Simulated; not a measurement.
**Run report: TlCuO2, geometry relaxation (part 1 of 3)**

System: TlCuO2 (P1, 8 atoms in the cell).
Method: DFT, PBEsol, plane waves, PAW, no spin polarisation.

The structure was built on a prototype by a generator; it need not be a known phase.

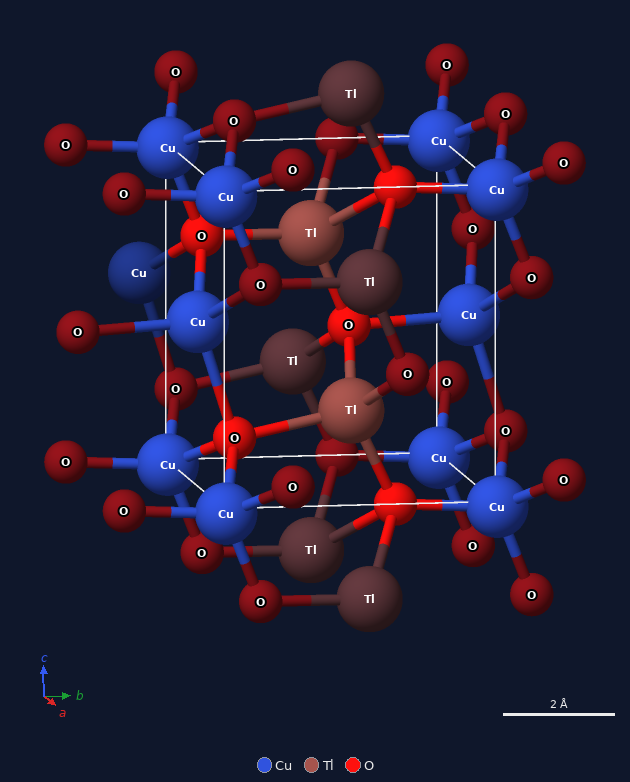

The input geometry (ball-and-stick view of the cell of the calculation, set on other vectors, seen slightly off an axis; neighbours outside the cell are drawn fainter).

### Input file
```yaml
crystal:
  lattice:
    - [3.5314934345, 2.2104840827, 11.3775151921]
    - [-1.6568945452, 1.0895291051, 5.6586473835]
    - [0.0408182841, -1.8461072318, 5.6129568133]
  atoms:
    - { symbol: Cu, position: [0.5059766265, -0.0377863258, 0.0427792267] }
    - { symbol: Tl, position: [0.2601232848, 0.4976016888, 0.5031014193] }
    - { symbol: O, position: [0.1489853202, 0.3958313885, 0.4425956659] }
    - { symbol: O, position: [0.4548278129, 0.837120009, 0.8667277072] }
    - { symbol: Cu, position: [0.9914736604, 0.0589641011, -0.0457682315] }
    - { symbol: Tl, position: [0.7413915467, 0.504450154, 0.4958320752] }
    - { symbol: O, position: [0.7176332171, 0.3711674288, 0.3086406185] }
    - { symbol: O, position: [0.9679551587, 0.829989362, 0.9094626527] }
kpoints:
  mp_grid: { grid: [4, 6, 6] }
hamiltonian:
  xc: pbesol
scf:
  occupations: { method: fermi_dirac, width: 0.05 }
relax:
  f_tol: 0.01
  cell: {}
  max_steps: 120
```

Launch command:
```bash
dft run input.yaml --threads 2 --pin off --max-ram 2211MiB --backend cpu --events-out ev --progress --plain --runs-dir out
```

### The program's output
```
basis.fft_grid_basis auto: the FFT boxes are laid along the combinations [[1, -1, -1], [0, 1, -1], [0, 0, 1]] of the cell's own vectors, 5.942, 3.392 and 5.909 Å long. The dense box has 40×24×40 points. Along the cell's own vectors, as sized, it would have 81×45×40, 3.80 times as many. basis.fft_grid_basis: typed keeps the cell's own vectors: state it where this run's energies or levels are differenced outside the engine with another run's, or held beside a run that keeps those vectors.
Engine: dft, aarch64-unknown-linux-gnu
Pseudopotentials: kind: paw
Pseudopotential: Cu, paw, valence charge 19, recommended cutoff 420 eV (normal), Cu.paw
Pseudopotential: Tl, paw, valence charge 13, recommended cutoff 420 eV (normal), Tl.paw
Pseudopotential: O, paw, valence charge 6, recommended cutoff 420 eV (normal), O.paw
Functional definition: PBEsol
  exchange = pbesol_x
  correlation = pbesol_c
Crystal: 8 atoms, lattice volume = 113.852 Å³
Basis set: ecut = 420 eV, 2215 PW (Γ), FFT grids on a1−a2−a3, a2−a3, a3, exchange–correlation on 80×48×80 points (8 copies of the dense FFT grid, shifted against one another)
Bands: 53, of which v1, the nominal top of the filled ones, is band 44 counted from 1 (43 counted from 0)
Symmetry: 1 space group operations
Space group: P1 (ITA 1), of the structure as read, at distance tolerance 4.8e-5 Å
k-points: 76 of 144 (time reversal used)
Non-local potential: Cu, projectors of the file, l = 0: 3, l = 1: 2, l = 2: 3, l = 3: 1
Non-local potential: Tl, projectors of the file, l = 0: 2, l = 1: 2, l = 2: 2, l = 3: 1
Non-local potential: O, projectors of the file, l = 0: 2, l = 1: 2, l = 2: 1
PAW form: soft (Blöchl's): semilocal exchange-correlation on the pseudo side does not see the compensation charge
PAW frozen core: Cu, regenerated for the run's functional, and the local potential with it (the file was generated under x = pbe(κ = 0.804, μ = 0.2195149727645171), c = pbe(β = 0.06672455060314922))
PAW frozen core: Tl, regenerated for the run's functional, and the local potential with it (the file was generated under x = pbe(κ = 0.804, μ = 0.2195149727645171), c = pbe(β = 0.06672455060314922))
PAW frozen core: O, regenerated for the run's functional, and the local potential with it (the file was generated under x = pbe(κ = 0.804, μ = 0.2195149727645171), c = pbe(β = 0.06672455060314922))
PAW one-centre angular grid: Cu, 590 points (default); XC on 64 Gauss nodes
PAW one-centre angular grid: Tl, 590 points (default); XC on 64 Gauss nodes
PAW one-centre angular grid: O, 110 points (default); XC on 64 Gauss nodes
Initial density: superposition of atomic densities (neutral atoms: chi_scale 0, normalization atom), corrected by the library's trained network
Initial wavefunctions: pseudopotential atomic-orbital guess
Functional: x = pbesol(κ = 0.804, μ = 0.12345679012345678), c = pbesol(β = 0.046)
SCF iter   1: F=—  HF=-38004.006882 eV  |F-HF|=—  |Δ(HF+E_count)|=         —  Δρ=2.67e-2  dr2=7.46e-1  ethr=1.77e-3  ⟨swp⟩=6.1  Hψ=14873  notcnv=0  defer=10
preconditioner: auto → LDOS  [metal: Δε(μ)=0.016 eV  Ē_g=11.789 eV  σ=0.050 eV  W_gap=0.08  n_scr=38 (ndim 8)  ℏωp=29.5 eV  f_vac=0.043  D(μ)=4.80/eV (n_scr^D=40)  β→1.0]
SCF iter   2: F=—  HF=-38003.976346 eV  |F-HF|=—  |Δ(HF+E_count)|=   3.05e-2  Δρ=2.12e-2  dr2=3.04e-1  ethr=8.48e-4  ⟨swp⟩=2.0  Hψ=6689  notcnv=0  defer=171
SCF iter   3: F=—  HF=-38003.905759 eV  |F-HF|=—  |Δ(HF+E_count)|=   7.06e-2  Δρ=7.06e-3  dr2=4.78e-2  ethr=3.45e-4  ⟨swp⟩=2.0  Hψ=7334  notcnv=0  defer=171
SCF iter   4: F=—  HF=-38003.902448 eV  |F-HF|=—  |Δ(HF+E_count)|=   3.31e-3  Δρ=4.23e-3  dr2=1.88e-2  ethr=5.43e-5  ⟨swp⟩=1.1  Hψ=4483  notcnv=0  defer=165
SCF iter   5: F=—  HF=-38003.901497 eV  |F-HF|=—  |Δ(HF+E_count)|=   9.52e-4  Δρ=2.12e-3  dr2=4.89e-3  ethr=2.14e-5  ⟨swp⟩=1.0  Hψ=3991  notcnv=0  defer=165
SCF iter   6: F=—  HF=-38003.901483 eV  |F-HF|=—  |Δ(HF+E_count)|=   1.40e-5  Δρ=1.81e-3  dr2=3.31e-3  ethr=5.56e-6  ⟨swp⟩=1.0  Hψ=3887  notcnv=0  defer=165
SCF iter   7: F=—  HF=-38003.901196 eV  |F-HF|=—  |Δ(HF+E_count)|=   2.87e-4  Δρ=2.46e-4  dr2=6.52e-5  ethr=3.76e-6  ⟨swp⟩=1.1  Hψ=3864  notcnv=0  defer=165
SCF iter   8: F=—  HF=-38003.901212 eV  |F-HF|=—  |Δ(HF+E_count)|=   1.59e-5  Δρ=2.37e-4  dr2=5.25e-5  ethr=7.41e-8  ⟨swp⟩=2.6  Hψ=6021  notcnv=0  defer=165
SCF iter   9: F=—  HF=-38003.901208 eV  |F-HF|=—  |Δ(HF+E_count)|=   4.21e-6  Δρ=1.55e-4  dr2=2.57e-5  ethr=5.96e-8  ⟨swp⟩=2.0  Hψ=4328  notcnv=0  defer=165
SCF iter  10: F=—  HF=-38003.901206 eV  |F-HF|=—  |Δ(HF+E_count)|=   1.91e-6  Δρ=5.88e-5  dr2=3.76e-6  ethr=2.92e-8  ⟨swp⟩=1.0  Hψ=3858  notcnv=0  defer=165
SCF iter  11: F=—  HF=-38003.901205 eV  |F-HF|=—  |Δ(HF+E_count)|=   3.46e-7  Δρ=1.49e-5  dr2=2.10e-7  ethr=4.27e-9  ⟨swp⟩=2.0  Hψ=4736  notcnv=0  defer=165
SCF iter  12: F=-38003.901205 eV  HF=-38003.901205 eV  |F-HF|=2.09e-8  |Δ(HF+E_count)|=   7.30e-9  Δρ=5.16e-6  dr2=2.39e-8  ethr=1.14e-10  ⟨swp⟩=4.0  Hψ=11996  notcnv=0
SCF 1 converged in 12 iterations: F = -38003.901205 eV  dr2 = 2.39e-8
  greatest PAW one-centre occupation: 1.000 electrons in one spin orbital (limit 2), on the Cu atom at site 0 (counted from 0), in its partial waves of l = 0
relax step   1: F+E_penalty+E_count = -38003.90120539 eV  Δ(F+E_penalty+E_count) = +0.000e0 eV  max|allowed force component| = 3.702e0 eV/Å  Δτ_max = 0.0000 Å  P = +11.554 GPa  Ω = 113.852 Å³  (12 SCF iters, dr2 threshold 1.00e-7 eV, accepted)
Crystal: 8 atoms, lattice volume = 118.792 Å³
Basis set: ecut = 420 eV, 2317 PW (Γ), FFT grids on a1−a2−a3, a2−a3, a3, exchange–correlation on 80×48×80 points (8 copies of the dense FFT grid, shifted against one another)
Initial density: handed on by an earlier stage of this run
Initial wavefunctions: those handed on with the density
iter 1 solved again at ethr=2.15e-3 eV; its pass at ethr=3.10e-3 eV (dr2=1.89e0 eV) is discarded
SCF iter   1: F=—  HF=-38005.180054 eV  |F-HF|=—  |Δ(HF+E_count)|=         —  Δρ=4.01e-2  dr2=1.89e0  ethr=2.15e-3  ⟨swp⟩=1.2  Hψ=17757  notcnv=0
preconditioner: auto → LDOS  [metal: Δε(μ)=0.004 eV  Ē_g=11.541 eV  σ=0.050 eV  W_gap=0.02  n_scr=36 (ndim 8)  ℏωp=28.9 eV  f_vac=0.052  D(μ)=5.59/eV (n_scr^D=52)  β→1.0]
SCF iter   2: F=—  HF=-38005.102554 eV  |F-HF|=—  |Δ(HF+E_count)|=   7.75e-2  Δρ=1.98e-2  dr2=5.39e-1  ethr=2.15e-3  ⟨swp⟩=2.2  Hψ=7222  notcnv=0  defer=1
SCF iter   3: F=—  HF=-38005.015733 eV  |F-HF|=—  |Δ(HF+E_count)|=   8.68e-2  Δρ=1.41e-2  dr2=2.57e-1  ethr=6.13e-4  ⟨swp⟩=2.1  Hψ=7514  notcnv=0  defer=160
SCF iter   4: F=—  HF=-38005.004011 eV  |F-HF|=—  |Δ(HF+E_count)|=   1.17e-2  Δρ=7.94e-3  dr2=7.48e-2  ethr=2.92e-4  ⟨swp⟩=2.0  Hψ=4388  notcnv=0  defer=175
SCF iter   5: F=—  HF=-38004.999918 eV  |F-HF|=—  |Δ(HF+E_count)|=   4.09e-3  Δρ=3.63e-3  dr2=1.47e-2  ethr=8.50e-5  ⟨swp⟩=1.5  Hψ=3909  notcnv=0  defer=175
SCF iter   6: F=—  HF=-38004.999291 eV  |F-HF|=—  |Δ(HF+E_count)|=   6.27e-4  Δρ=7.75e-4  dr2=8.35e-4  ethr=1.67e-5  ⟨swp⟩=1.0  Hψ=3850  notcnv=0  defer=175
SCF iter   7: F=—  HF=-38004.999293 eV  |F-HF|=—  |Δ(HF+E_count)|=   2.65e-6  Δρ=1.01e-3  dr2=9.56e-4  ethr=9.49e-7  ⟨swp⟩=2.0  Hψ=6827  notcnv=0  defer=175
SCF iter   8: F=—  HF=-38004.999186 eV  |F-HF|=—  |Δ(HF+E_count)|=   1.08e-4  Δρ=3.24e-4  dr2=1.21e-4  ethr=9.49e-7  ⟨swp⟩=2.0  Hψ=4098  notcnv=0  defer=175
SCF iter   9: F=—  HF=-38004.999195 eV  |F-HF|=—  |Δ(HF+E_count)|=   8.93e-6  Δρ=1.06e-4  dr2=1.54e-5  ethr=1.37e-7  ⟨swp⟩=2.4  Hψ=5198  notcnv=0  defer=175
SCF iter  10: F=—  HF=-38004.999194 eV  |F-HF|=—  |Δ(HF+E_count)|=   6.81e-7  Δρ=6.29e-5  dr2=4.09e-6  ethr=1.75e-8  ⟨swp⟩=2.2  Hψ=6399  notcnv=0  defer=175
SCF iter  11: F=-38004.999193 eV  HF=-38004.999194 eV  |F-HF|=3.53e-7  |Δ(HF+E_count)|=   3.47e-7  Δρ=1.98e-5  dr2=4.70e-7  ethr=9.09e-10  ⟨swp⟩=3.0  Hψ=15311  notcnv=0
SCF 2 converged in 11 iterations: F = -38004.999193 eV  dr2 = 4.70e-7
relax step   2: F+E_penalty+E_count = -38004.99919317 eV  Δ(F+E_penalty+E_count) = -1.098e0 eV  max|allowed force component| = 1.115e0 eV/Å  Δτ_max = 0.1234 Å  P = +1.397 GPa  Ω = 118.792 Å³  energy of the carried Pulay correction = -1.550e-2 eV  (11 SCF iters, dr2 threshold 8.00e-7 eV, accepted)
[... from here on the SCF iterations and repeated set-up lines of each step are left out, up to the last step ...]
SCF 3 converged in 12 iterations: F = -38005.494154 eV  dr2 = 4.56e-7
relax step   3: F+E_penalty+E_count = -38005.49415425 eV  Δ(F+E_penalty+E_count) = -4.950e-1 eV  max|allowed force component| = 4.796e-1 eV/Å  Δτ_max = 0.2000 Å  P = +1.880 GPa  Ω = 114.362 Å³  energy of the carried Pulay correction = -1.629e-3 eV  (12 SCF iters, dr2 threshold 8.00e-7 eV, accepted)
SCF 4 converged in 11 iterations: F = -38005.636132 eV  dr2 = 2.51e-7
relax step   4: F+E_penalty+E_count = -38005.63613184 eV  Δ(F+E_penalty+E_count) = -1.420e-1 eV  max|allowed force component| = 9.038e-2 eV/Å  Δτ_max = 0.2000 Å  P = -0.871 GPa  Ω = 115.170 Å³  energy of the carried Pulay correction = -4.198e-3 eV  (11 SCF iters, dr2 threshold 8.00e-7 eV, accepted)
SCF 5 converged in 8 iterations: F = -38005.649071 eV  dr2 = 2.19e-7
relax step   5: F+E_penalty+E_count = -38005.64907052 eV  Δ(F+E_penalty+E_count) = -1.294e-2 eV  max|allowed force component| = 6.173e-2 eV/Å  Δτ_max = 0.0775 Å  P = -0.440 GPa  Ω = 114.660 Å³  energy of the carried Pulay correction = -2.579e-3 eV  (8 SCF iters, dr2 threshold 8.00e-7 eV, accepted)
SCF 6 converged in 10 iterations: F = -38005.669254 eV  dr2 = 3.76e-7
relax step   6: F+E_penalty+E_count = -38005.66925355 eV  Δ(F+E_penalty+E_count) = -2.018e-2 eV  max|allowed force component| = 2.373e-1 eV/Å  Δτ_max = 0.1969 Å  P = -0.527 GPa  Ω = 113.683 Å³  energy of the carried Pulay correction = +5.424e-4 eV  (10 SCF iters, dr2 threshold 8.00e-7 eV, accepted)
SCF 7 converged in 10 iterations: F = -38005.691526 eV  dr2 = 1.48e-7
relax step   7: F+E_penalty+E_count = -38005.69152622 eV  Δ(F+E_penalty+E_count) = -2.227e-2 eV  max|allowed force component| = 1.646e-1 eV/Å  Δτ_max = 0.0651 Å  P = +0.311 GPa  Ω = 111.996 Å³  energy of the carried Pulay correction = +5.998e-3 eV  (10 SCF iters, dr2 threshold 8.00e-7 eV, accepted)
SCF 8 converged in 9 iterations: F = -38005.703214 eV  dr2 = 3.94e-7
relax step   8: F+E_penalty+E_count = -38005.70321398 eV  Δ(F+E_penalty+E_count) = -1.169e-2 eV  max|allowed force component| = 2.965e-1 eV/Å  Δτ_max = 0.1042 Å  P = +1.340 GPa  Ω = 109.879 Å³  energy of the carried Pulay correction = +1.296e-2 eV  (9 SCF iters, dr2 threshold 8.00e-7 eV, accepted)
SCF 9 converged in 8 iterations: F = -38005.766525 eV  dr2 = 2.59e-7
relax step   9: F+E_penalty+E_count = -38005.76652548 eV  Δ(F+E_penalty+E_count) = -6.331e-2 eV  max|allowed force component| = 1.659e-1 eV/Å  Δτ_max = 0.2000 Å  P = -1.058 GPa  Ω = 111.714 Å³  energy of the carried Pulay correction = +6.919e-3 eV  (8 SCF iters, dr2 threshold 8.00e-7 eV, accepted)
SCF 10 converged in 9 iterations: F = -38005.825897 eV  dr2 = 1.37e-7
relax step  10: F+E_penalty+E_count = -38005.82589699 eV  Δ(F+E_penalty+E_count) = -5.937e-2 eV  max|allowed force component| = 3.093e-1 eV/Å  Δτ_max = 0.2000 Å  P = +0.921 GPa  Ω = 109.866 Å³  energy of the carried Pulay correction = +1.300e-2 eV  (9 SCF iters, dr2 threshold 8.00e-7 eV, accepted)
SCF 11 converged in 10 iterations: F = -38005.751137 eV  dr2 = 6.29e-8
relax step  11: F+E_penalty+E_count = -38005.75113730 eV  Δ(F+E_penalty+E_count) = +7.476e-2 eV  max|allowed force component| = 8.628e-1 eV/Å  Δτ_max = 0.1948 Å  P = +3.815 GPa  Ω = 110.267 Å³  energy of the carried Pulay correction = +1.168e-2 eV  (10 SCF iters, dr2 threshold 8.00e-7 eV, rejected (line search))
SCF 12 converged in 18 iterations: F = -38005.881985 eV  dr2 = 5.17e-11
relax step  12: F+E_penalty+E_count = -38005.88198477 eV  Δ(F+E_penalty+E_count) = -5.609e-2 eV  max|allowed force component| = 2.678e-1 eV/Å  Δτ_max = 0.0832 Å  P = +0.586 GPa  Ω = 111.332 Å³  energy of the carried Pulay correction = +8.169e-3 eV  (18 SCF iters, accepted)
SCF 13 converged in 11 iterations: F = -38005.921035 eV  dr2 = 5.08e-7
relax step  13: F+E_penalty+E_count = -38005.92103491 eV  Δ(F+E_penalty+E_count) = -3.905e-2 eV  max|allowed force component| = 1.323e-1 eV/Å  Δτ_max = 0.0975 Å  P = +0.648 GPa  Ω = 112.627 Å³  energy of the carried Pulay correction = +3.948e-3 eV  (11 SCF iters, dr2 threshold 8.00e-7 eV, accepted)
SCF 14 converged in 12 iterations: F = -38005.929838 eV  dr2 = 6.37e-7
relax step  14: F+E_penalty+E_count = -38005.92983791 eV  Δ(F+E_penalty+E_count) = -8.803e-3 eV  max|allowed force component| = 2.086e-1 eV/Å  Δτ_max = 0.1500 Å  P = +0.272 GPa  Ω = 113.780 Å³  energy of the carried Pulay correction = +2.302e-4 eV  (12 SCF iters, dr2 threshold 8.00e-7 eV, accepted)
SCF 15 converged in 11 iterations: F = -38005.926918 eV  dr2 = 3.70e-7
relax step  15: F+E_penalty+E_count = -38005.92691797 eV  Δ(F+E_penalty+E_count) = +2.920e-3 eV  max|allowed force component| = 9.202e-2 eV/Å  Δτ_max = 0.1078 Å  P = -0.124 GPa  Ω = 113.545 Å³  energy of the carried Pulay correction = +9.875e-4 eV  (11 SCF iters, dr2 threshold 8.00e-7 eV, rejected (line search))
SCF 16 converged in 18 iterations: F = -38005.932774 eV  dr2 = 1.40e-11
relax step  16: F+E_penalty+E_count = -38005.93277442 eV  Δ(F+E_penalty+E_count) = -2.937e-3 eV  max|allowed force component| = 5.287e-2 eV/Å  Δτ_max = 0.0286 Å  P = -0.300 GPa  Ω = 114.079 Å³  energy of the carried Pulay correction = -7.261e-4 eV  (18 SCF iters, accepted)
SCF 17 converged in 8 iterations: F = -38005.935827 eV  dr2 = 3.46e-7
relax step  17: F+E_penalty+E_count = -38005.93582690 eV  Δ(F+E_penalty+E_count) = -3.052e-3 eV  max|allowed force component| = 2.277e-2 eV/Å  Δτ_max = 0.0265 Å  P = +0.063 GPa  Ω = 113.774 Å³  energy of the carried Pulay correction = +2.501e-4 eV  (8 SCF iters, dr2 threshold 8.00e-7 eV, accepted)
SCF 18 converged in 9 iterations: F = -38005.935801 eV  dr2 = 2.50e-8
relax step  18: F+E_penalty+E_count = -38005.93580136 eV  Δ(F+E_penalty+E_count) = +2.554e-5 eV  max|allowed force component| = 3.313e-3 eV/Å  Δτ_max = 0.0081 Å  P = -0.041 GPa  Ω = 113.843 Å³  energy of the carried Pulay correction = +3.095e-5 eV  (9 SCF iters, dr2 threshold 3.24e-8 eV, accepted)
SCF 19 converged in 8 iterations: F = -38005.935864 eV  dr2 = 4.32e-9
```

Cost: the PBEsol relaxation behind this (8 atoms in its input) needed 13 min of wall time on 2 threads of Arm Neoverse V1, with a peak memory of 0.6 GiB. The host was shared with other jobs. The program was a development build.
